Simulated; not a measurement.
**Ca$_{2}$Si: GW calculation**

Ca$_{2}$Si (Fm-3m, 3 atoms in the cell), computed with DFT, HSE06, plane waves, PAW, no spin polarisation (unnamed code).

The structure was built on a prototype by a generator. The geometry comes from this level: r2SCAN. It belongs to a series of runs on one base structure; here: G0W0 settings. Figures and captions count atoms from 1; the log counts them from 0 in places.

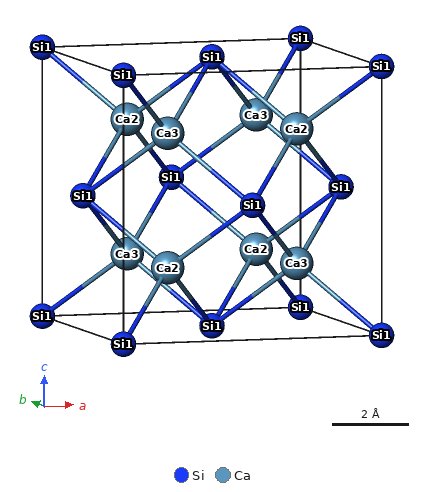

**Figure 1.** The input geometry (ball-and-stick view of the cell 4 times as large as that of the calculation, set on its symmetry axes, seen slightly off an axis; atoms are numbered from 1 in the order of the input). Near neighbours in the crystal (not all of them lie inside the picture): Si has 8 Ca at 3.10 Å; Ca has 4 Si at 3.10 Å.

## Input
```yaml
crystal:
  lattice:
    - [0.0, 3.5797138328, 3.5797138328]
    - [3.5797138328, 0.0, 3.5797138328]
    - [3.5797138328, 3.5797138328, 0.0]
  atoms:
    - { symbol: Si, position: [0.0, 0.0, 0.0] }
    - { symbol: Ca, position: [0.25, 0.25, 0.25] }
    - { symbol: Ca, position: [0.75, 0.75, 0.75] }
kpoints:
  mp_grid: { grid: [2, 2, 2] }
hamiltonian:
  xc: hse06
scf:
  occupations: { method: fixed }
gw:
  n_empty_bands: 60
  ecut_chi: 80
  qp_bands: [v1, c1]
  qp_kpoints: band_edges
  screening: { model: godby_needs }
```

Command:
```bash
dft run input.yaml --threads 4 --pin off --max-ram 3686MiB --backend cpu --events-out ev --progress --plain --runs-dir out
```

## The program's output
```
exact exchange: scf.exx.singularity resolves to wigner_seitz, which cuts the screened interaction at the faces of the exchange supercell's Wigner-Seitz cell, so that each pair interacts once, at the shortest of its separations (the periodic images that this leaves out come, for a point-like exchange hole, to about 0.012 eV on a filled level). The cut falls within the interaction's reach, and what an exchange supercell this small leaves in the energy, the band gaps and, where it is computed, the pressure is not bounded here. The exchange supercell (the smallest cell that an SCF of this deck is solved on times the 2×2×2 mesh of the exchange sum) has its nearest image at L = 10.12 Å, 2.10 times the interaction's range 1/ω = 4.81 Å. A denser mesh of the exchange sum (kpoints.mp_grid; where a k-mesh is refused, the cell repeated along its short axes), shrinks what is left. The k-mesh (kpoints.mp_grid) can leave an error of its own, as it does under a semilocal functional: two runs of this structure under PBE, one on that k-mesh and one on a denser one or on the cell repeated (per cell), show about how large it is in the energy; in a metal the hybrid's can be larger than they show. Converge the k-mesh under the hybrid itself. See scf.exx.q_mesh
Engine: dft, aarch64-unknown-linux-gnu
Pseudopotentials: kind: paw
Pseudopotential: Si, paw, valence charge 4, recommended cutoff 420 eV (normal), Si.paw
Pseudopotential: Ca, paw, valence charge 10, recommended cutoff 420 eV (normal), Ca.paw
Functional definition: HSE06
  parameter a = 0.25
  parameter omega = 0.11/bohr
  exchange = pbe_x - a*pbe_x_sr(omega) + a*exact_x_sr(omega)
  correlation = pbe_c
davidson cushion auto → on  (no smearing: the cushion is to keep the highest requested band from converging to the state above it; pin scf.eigensolver.cushion to override)
Crystal: 3 atoms, lattice volume = 91.743 Å³
Basis set: ecut = 420 eV, 1807 PW (Γ)
Bands: 16, of which v1, the nominal top of the filled ones, is band 12 counted from 1 (11 counted from 0)
Symmetry: 48 space group operations
Space group: Fm-3m (ITA 225), of the structure as read, at distance tolerance 4.5e-5 Å
k-points: 3 of 8
Non-local potential: Si, projectors of the file, l = 0: 2, l = 1: 2, l = 2: 2
Non-local potential: Ca, projectors of the file, l = 0: 3, l = 1: 2, l = 2: 2
PAW form: soft (Blöchl's): semilocal exchange-correlation on the pseudo side does not see the compensation charge
PAW frozen core: Si, regenerated for the run's functional, and the local potential with it (the file was generated under x = pbe(κ = 0.804, μ = 0.2195149727645171), c = pbe(β = 0.06672455060314922))
PAW frozen core: Ca, regenerated for the run's functional, and the local potential with it (the file was generated under x = pbe(κ = 0.804, μ = 0.2195149727645171), c = pbe(β = 0.06672455060314922))
PAW one-centre angular grid: Si, 110 points (default); XC on 64 Gauss nodes
PAW one-centre angular grid: Ca, 110 points (default); XC on 64 Gauss nodes
Initial density: superposition of atomic densities (neutral atoms: chi_scale 0, normalization atom), corrected by the library's trained network
Initial wavefunctions: pseudopotential atomic-orbital guess
Functional: x = pbe(κ = 0.804, μ = 0.2195149727645171), c = pbe(β = 0.06672455060314922), warm-up for x = pbe(κ = 0.804, μ = 0.2195149727645171) + 0.25 (exact − pbe) at short range (hse, ω = 0.20786987370883472 Å⁻¹), c = pbe(β = 0.06672455060314922); HSE06 as pw.x's `hse` composes it (authors' and Libxc's form: `xc: wpbeh`)
SCF iter   1: F=—  HF=-4270.257250 eV  |F-HF|=—  |Δ(HF+E_count)|=         —  Δρ=4.72e-3  dr2=6.76e-2  ethr=1.77e-3  ⟨swp⟩=13.3  Hψ=283  notcnv=0
preconditioner: auto → none  [insulator: Δε(μ)=0.524 eV  Ē_g=4.417 eV  n_scr=14 (ndim 8)  ℏωp=11.0 eV  f_vac=0.000]
SCF iter   2: F=—  HF=-4270.246210 eV  |F-HF|=—  |Δ(HF+E_count)|=   1.10e-2  Δρ=2.20e-3  dr2=7.70e-3  ethr=2.82e-4  ⟨swp⟩=4.0  Hψ=131  notcnv=0  defer=1
SCF iter   3: F=—  HF=-4270.246204 eV  |F-HF|=—  |Δ(HF+E_count)|=   5.37e-6  Δρ=9.25e-4  dr2=1.41e-3  ethr=3.21e-5  ⟨swp⟩=4.3  Hψ=137  notcnv=0  defer=2
iter 4 solved again at ethr=1.15e-7 eV; its pass at ethr=5.87e-6 eV (dr2=2.76e-5 eV) is discarded
SCF iter   4: F=—  HF=-4270.246651 eV  |F-HF|=—  |Δ(HF+E_count)|=   4.47e-4  Δρ=1.29e-4  dr2=2.79e-5  ethr=1.15e-7  ⟨swp⟩=6.7  Hψ=306  notcnv=0
SCF iter   5: F=-4270.246670 eV  HF=-4270.246670 eV  |F-HF|=1.30e-7  |Δ(HF+E_count)|=   1.88e-5  Δρ=3.68e-5  dr2=1.27e-6  ethr=1.15e-7  ⟨swp⟩=5.0  Hψ=151  notcnv=0
SCF 1 stopped early in 5 iterations: F = -4270.246670 eV  dr2 = 1.27e-6
  greatest PAW one-centre occupation: 0.995 electrons in one spin orbital (limit 2), on the Ca atom at site 2 (counted from 0), in its partial waves of l = 0
Initial density: handed on by an earlier stage of this run
Initial wavefunctions: those handed on with the density
Functional: x = pbe(κ = 0.804, μ = 0.2195149727645171) + 0.25 (exact − pbe) at short range (hse, ω = 0.20786987370883472 Å⁻¹), c = pbe(β = 0.06672455060314922); HSE06 as pw.x's `hse` composes it (authors' and Libxc's form: `xc: wpbeh`)
Exchange kernel: α = 0.2500, screened, ω = 0.2079 Å⁻¹, Wigner–Seitz truncation, v(0) = 865.1076 eV·Å³, q-mesh 2×2×2, nearest image of the exchange supercell L = 10.12 Å, pair-density grid 18×18×18, without the augmentation charges, whose exchange is taken in its separable form by FFT convolution over the k-point mesh (sized by the pseudopotential files, 30×30×30 at the most), smooth part of the exact exchange by density-matrix convolution
Frozen-core exchange: fock
SCF iter   1: F=—  HF=-4272.368021 eV  |F-HF|=—  |Δ(HF+E_count)|=         —  Δρ=3.31e-3  dr2=2.32e-2  ethr=5.31e-8  ⟨swp⟩=13.0  Hψ=362  notcnv=0
preconditioner: auto → none  [insulator: Δε(μ)=1.070 eV  Ē_g=5.504 eV  n_scr=14 (ndim 8)  ℏωp=11.0 eV  f_vac=0.016]
SCF iter   2: F=—  HF=-4272.358641 eV  |F-HF|=—  |Δ(HF+E_count)|=   9.38e-3  Δρ=1.21e-3  dr2=2.38e-3  ethr=5.31e-8  ⟨swp⟩=8.0  Hψ=276  notcnv=0
SCF iter   3: F=—  HF=-4272.371428 eV  |F-HF|=—  |Δ(HF+E_count)|=   1.28e-2  Δρ=7.87e-4  dr2=1.09e-3  ethr=5.31e-8  ⟨swp⟩=7.3  Hψ=241  notcnv=0  defer=2
SCF iter   4: F=—  HF=-4272.370971 eV  |F-HF|=—  |Δ(HF+E_count)|=   4.57e-4  Δρ=2.19e-4  dr2=7.46e-5  ethr=5.31e-8  ⟨swp⟩=5.3  Hψ=200  notcnv=0
SCF iter   5: F=—  HF=-4272.370948 eV  |F-HF|=—  |Δ(HF+E_count)|=   2.30e-5  Δρ=2.69e-5  dr2=4.40e-5  ethr=5.31e-8  ⟨swp⟩=4.7  Hψ=167  notcnv=0
SCF iter   6: F=—  HF=-4272.371433 eV  |F-HF|=—  |Δ(HF+E_count)|=   4.85e-4  Δρ=1.23e-4  dr2=3.98e-5  ethr=4.25e-9  ⟨swp⟩=7.3  Hψ=226  notcnv=0  defer=1
SCF iter   7: F=-4272.371417 eV  HF=-4272.371417 eV  |F-HF|=1.58e-8  |Δ(HF+E_count)|=   1.58e-5  Δρ=1.70e-5  dr2=6.31e-7  ethr=4.25e-9  ⟨swp⟩=5.7  Hψ=203  notcnv=0
SCF 2 stopped early in 7 iterations: F = -4272.371417 eV  dr2 = 6.31e-7
  greatest PAW one-centre occupation: 0.996 electrons in one spin orbital (limit 2), on the Ca atom at site 2 (counted from 0), in its partial waves of l = 0
hybrid outer 1: dexx = +1.658e-2 eV, tail = 3.32e-5 eV
Exchange kernel: α = 0.2500, screened, ω = 0.2079 Å⁻¹, Wigner–Seitz truncation, v(0) = 865.1076 eV·Å³, q-mesh 2×2×2, nearest image of the exchange supercell L = 10.12 Å, pair-density grid 18×18×18, without the augmentation charges, whose exchange is taken in its separable form by FFT convolution over the k-point mesh (sized by the pseudopotential files, 30×30×30 at the most), smooth part of the exact exchange by density-matrix convolution
Frozen-core exchange: fock
SCF iter   1: F=—  HF=-4272.371559 eV  |F-HF|=—  |Δ(HF+E_count)|=         —  Δρ=3.90e-5  dr2=1.79e-6  ethr=6.91e-7  ⟨swp⟩=4.3  Hψ=133  notcnv=0
preconditioner: auto → none  [insulator: Δε(μ)=1.036 eV  Ē_g=5.423 eV  n_scr=14 (ndim 8)  ℏωp=11.0 eV  f_vac=0.016]
SCF iter   2: F=—  HF=-4272.371560 eV  |F-HF|=—  |Δ(HF+E_count)|=   5.66e-7  Δρ=1.78e-5  dr2=5.36e-7  ethr=6.63e-9  ⟨swp⟩=5.0  Hψ=151  notcnv=0  defer=1
iter 3 solved again at ethr=3.79e-11 eV; its pass at ethr=1.89e-9 eV (dr2=9.11e-9 eV) is discarded
SCF iter   3: F=-4272.371559 eV  HF=-4272.371559 eV  |F-HF|=1.07e-9  |Δ(HF+E_count)|=   1.88e-7  Δρ=5.46e-6  dr2=2.20e-8  ethr=3.79e-11  ⟨swp⟩=3.7  Hψ=274  notcnv=0  defer=1
SCF 3 converged in 3 iterations: F = -4272.371559 eV  dr2 = 2.20e-8
```

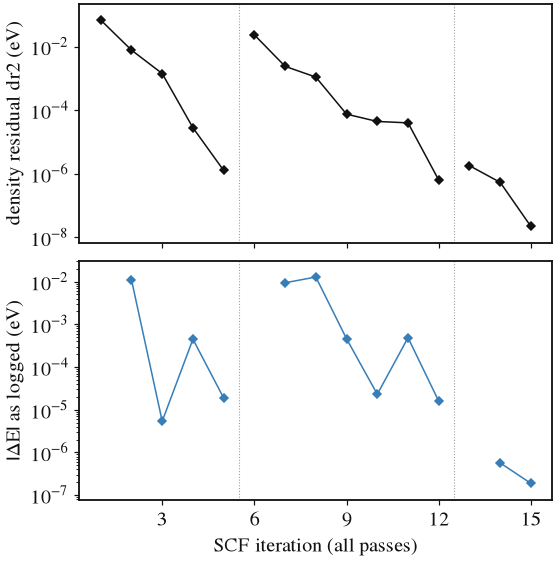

**Figure 2.** Convergence of the self-consistent field: density residual dr2 and size of the energy change against the SCF iteration. The run starts with a semilocal functional; after that each stretch between dotted lines is one SCF of the hybrid functional between two exact rebuilds of the exchange operator by the outer loop. Early passes are stopped at a loose threshold. The passes take 5, 7 and 3 iterations.

```
hybrid outer 2: dexx = +1.545e-6 eV, tail = 5.80e-8 eV, Δε = 2.27e-3 eV (about 1.01e-4 eV left of the loop's levels)
NSCF: frozen V_eff on 3 k-points
Exchange-term sweep: 0 of 3 (spin, k) points
Exchange-term sweep: 1 of 3 (spin, k) points
Exchange-term sweep: 2 of 3 (spin, k) points
Exchange-term sweep: 3 of 3 (spin, k) points
G₀W₀ screening: q 1/3
G₀W₀ screening: q 2/3
G₀W₀ screening: q 3/3
G₀W₀ self-energy: k 1/3
G₀W₀ self-energy: k 2/3
G₀W₀ self-energy: k 3/3
NSCF: frozen V_eff on 1 k-points
NSCF: frozen V_eff on 1 k-points
hybrid SCF converged: 2 outer / 10 inner (+5 warm-up), last move |dexx| = 1.55e-6 eV, tail = 5.80e-8 eV
Stability not checked: this state was not tested for a lower state beside it, because the functional holds exact exchange (a hybrid, or Hartree-Fock), whose exchange loop this test does not read (fock_operator; see scf.lower_state_search)
Free energy (F): -4272.371560 eV
Frozen-core exchange: fock
Harris-Foulkes:  -4272.371560 eV  (|F-HF|=1.07e-9)
Internal energy: -4272.371560 eV  (E = F + TS)
E sigma→0 (E₀):  -4272.371560 eV
Fermi energy:    4.891463 eV
--- Per-component energies (eV) ---
  E_band       = -356.324976
  E_kinetic    = 595.572393
  E_local      = -1686.598903  (includes V_loc(G=0)·N_el)
  E_nonlocal   = 151.261499
  E_hartree    = 572.496069
  E_xc         = -263.923077
  E_vxc        = -309.016108  (∫ρ·V_xc dr)
  E_exx        = -62.010993  (= α·E_x^exact, valence–valence)
  E_paw        = -2234.677118  (= ΣΔE_a)
  E_vpaw       = -128.513586  (= ΣTr[D̂ρ^β])
  E_aug_tail   = -0.000006  (compensation charges beyond the density's cutoff)
  E_ewald      = -1344.127857
  E_core_change = -0.363567  (= ΣΔE_core)
  E_smearing   = -0.000000  (= −TS)
  E_closure    = -0.000000  (closes the sum)
  Σ components = -4272.371560   (vs F -4272.371560, Δ=-9.09e-13)
--- Band table (eV) ---
  k-point 0: bands = ["-39.0241", "-38.9787", "-18.6158", "-18.6158", "-18.6158", "-18.4776", "-18.4776", "-18.4776", "-2.3627", "4.5906", "4.5906", "4.5906", "7.3446", "7.6938"]
  k-point 1: bands = ["-39.0013", "-39.0012", "-18.5711", "-18.5624", "-18.5543", "-18.5543", "-18.5483", "-18.5483", "-1.5572", "2.8151", "4.8915", "4.8915", "8.1389", "8.1389"]
  k-point 2: bands = ["-39.0086", "-38.9937", "-18.6826", "-18.6505", "-18.6505", "-18.4614", "-18.4614", "-18.4453", "-1.3045", "2.8424", "4.8703", "4.8703", "5.9274", "7.3759"]
  guard bands above this table: 2 of the run's 16 bands. The solve was not asked for them (output.publish_guard_bands: true or output.eigenvalues: true publishes all)
--- G₀W₀: ω_p = 18.9922 eV, 8 q-points, 60 empty bands' worth ---
  eigenvalues of the whole cell's RPA ε∞ on this k-mesh (on a slab, of 1 + 4πα/V) = 23.5080, 23.5080, 23.5080; static W/v taken at q = 0 is 0.042539
  GN-PPA: 47156/193405 pairs with Re ω̃² < 0 across q-mesh
  bands read: the sum over 72 bands ends inside a degenerate multiplet in 1 slot, whose members it reads at an even weight; the widest, k=1: bands 72 to 73 (counted from 1) at 1/2 each
  gw.qp_kpoints: band_edges: 3 of 3 stored k-points solved, in 1 pass; an edge of the gap read off the rows below is read off those points alone
    ik  band        ε_KS         Σx   Σc(E_QP)       V_xc       Z   E_QP_lin       E_QP  E_QP is
     0    12      4.5906   -12.6437     1.6457   -11.1521  0.7581     4.7444     4.7446  root
     0    13      7.3446    -4.7832    -3.9496    -8.5839  0.7740     7.1959     7.1955  root
     1    12      4.8915   -13.0539     1.7186   -11.4676  0.7597     5.0236     5.0238  root
     1    13      8.1389    -5.0720    -4.2817    -9.6413  0.7666     8.4274     8.4265  root
     2    12      4.8703   -13.1146     1.8386   -11.3035  0.7606     4.8977     4.8977  root
     2    13      5.9274    -3.9154    -3.6703    -7.5550  0.7787     5.8967     5.8967  root
```

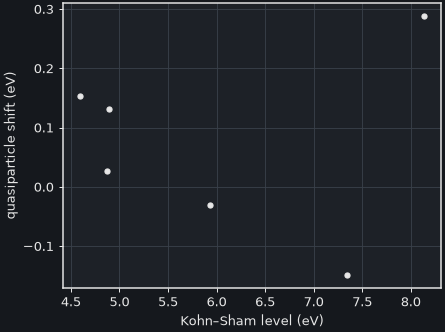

**Figure 3.** Quasiparticle corrections (linearised) against the Kohn–Sham levels, for the bands and k-points computed. On this mesh the gap goes from 1.04 to 0.87 eV.

## Summary

| quantity | value |
| --- | --- |
| outcome | converged |
| space group (tolerance 0.01 Å) | Fm-3m (225) |
| electrons treated | 24 |
| free energy | −4272.3716 eV |
| Fermi energy | 4.891 eV |
| gap on the k-point mesh | 1.04 eV |
| quasiparticle gap on the mesh | 0.87 eV |
| hardware | 4 threads of an Arm (aarch64) CPU, shared host |
| wall time | 6.2 s (CPU time 19 s) |
| peak memory | 0.45 GiB |

Settings chosen away from the usual ones: G0W0 settings. The GW levels are not extrapolated in basis or mesh. Warnings of the run: the mesh for exact exchange is coarse. The k-point mesh is coarse for a cell of this size, so the results may not be converged.
